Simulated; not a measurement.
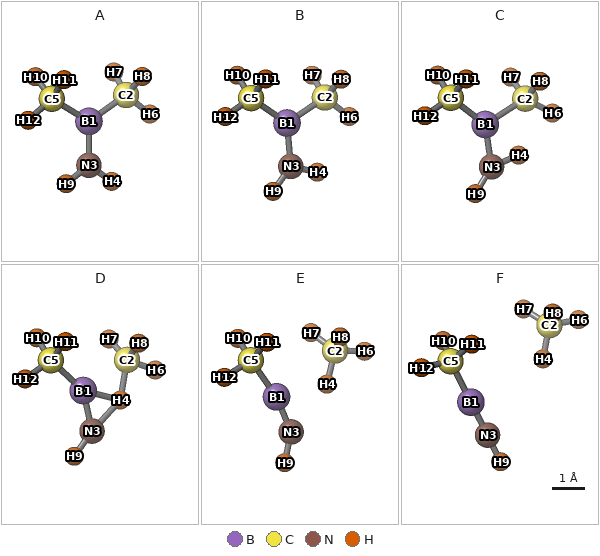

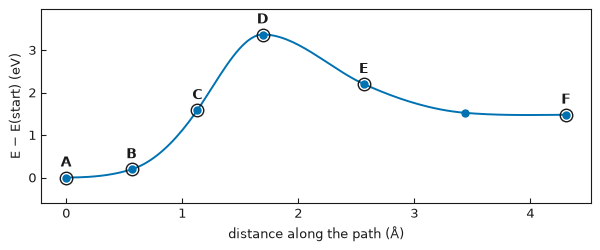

A search for the minimum-energy path of C₂H₈BN by the nudged elastic band. Images are numbered from 0 (start) to 6 (end). Frames A to F are images 0, 1, 2, 3, 4, 6. Style: ball-and-stick. Shown at a tilt.

Level of theory: RKS PBE0-D4/def2-SVP. Settings: 5 movable images; climbing image.

Q: Describe the mechanism and the energy profile.

A: Breaking: B1–C2 (1.58 → 1.86 at the top → 3.72 Å), N3–H4 (1.01 → 1.41 at the top → 3.11 Å). Forming: C2–H4 (2.78 → 1.29 at the top → 1.09 Å). Forward barrier 3.37 eV, backward barrier 1.89 eV, with image 3 at the top; the reaction energy is +1.48 eV. The band converged in 17 iterations. The largest component of the band force went from 5.4 to 0.012 eV/Å. The climbing image converged on the top of the path. The largest force component is 0.28 eV/Å at the start and 0.32 eV/Å at the end; unless such forces sit on atoms held in place, that end is no minimum, and the barrier measured from it can be far off.

The run behind this (12 atoms in its input) took 1.9 min of wall time on 4 threads of Arm Neoverse V1. Command: `dft run in.yaml --threads 4 --pin off --events-out ev --progress --plain --max-ram 9574MiB`. The host was shared, so the time is rough. The program was a development build.
